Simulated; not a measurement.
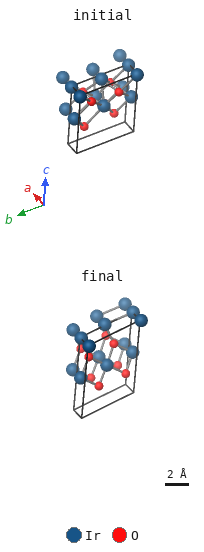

The structure of crystalline IrO (a generated structure, set up in P1) (coarse preliminary run) before (top) and after (bottom) a relaxation, at one scale.

A ball-and-stick model of the cell of the calculation, reduced to other axes, repeated 2 × 1 × 1 with one cell outlined, seen from a free direction. Lengths and directions refer to the drawn axes.

Level of theory: DFT PBE, scalar-relativistic, plane waves, PAW. Settings: plane-wave cutoff 420 eV; k-point mesh 8 × 4 × 4; occupations gaussian; smearing width 0.2 eV; no spin polarisation; cell and atoms relaxed; force threshold 0.025 eV/Å; at most 60 steps.

Question: Describe what moved and what it gained.

Answer: The run was cut off at its time limit before the relaxation converged, so the last structure is only a point on the way. Over 21 accepted moves (23 points after the start) the energy falls by 8.314 eV per cell of the calculation. Largest force component: 4.4 eV/Å at the start, 0.062 eV/Å at the end. The pressure goes from 11.44 to −0.01 GPa. The line search rejected the trial steps at points 12, 20 of the run. The largest move relative to the cell is that of an O atom, 1.42 Å roughly along [−3 −1 0]. By element the largest moves are O 1.42 Å, Ir 0.53 Å. The drawn cell changes as follows: a 2.886 → 2.758 Å (−4.5 %), b 5.845 → 5.472 Å (−6.4 %), c 5.863 → 7.219 Å (+23.1 %), α 97.6° → 104.2°, β 102.9° → 103.5°, γ 104.1° → 104.2°; the volume changes by +6.1 %. Among the contacts that change: Ir–O 2.368 → 3.917 Å, Ir–O 2.205 → 3.503 Å, Ir–O 2.631 → 3.918 Å, Ir–Ir 2.371 → 3.572 Å. Bonds break, among them: Ir–O (2.29 → 3.13 Å), Ir–O (2.30 → 3.37 Å), Ir–O (2.31 → 3.15 Å), Ir–O (2.33 → 3.13 Å). Among the angles between lasting bonds that change: Ir–O–Ir 74.3° → 133.3°, Ir–O–Ir 77.3° → 132.9°, Ir–O–Ir 83.0° → 133.3°. The space group (tolerance 0.01 Å) goes from P1 (No. 1) to P-1 (No. 2).

The PBE cell relaxation behind this (8 atoms in its input) was stopped at its time limit after 5.3 min of wall time on one thread of Intel Xeon 6975P-C (Granite Rapids), with a peak memory of 0.54 GiB. Command: `dft run input.yaml --threads 1 --pin off --max-ram 2560MiB --backend cpu --events-out ev --progress --plain --runs-dir out`. The host was shared, so the time is rough. The program was a development build.
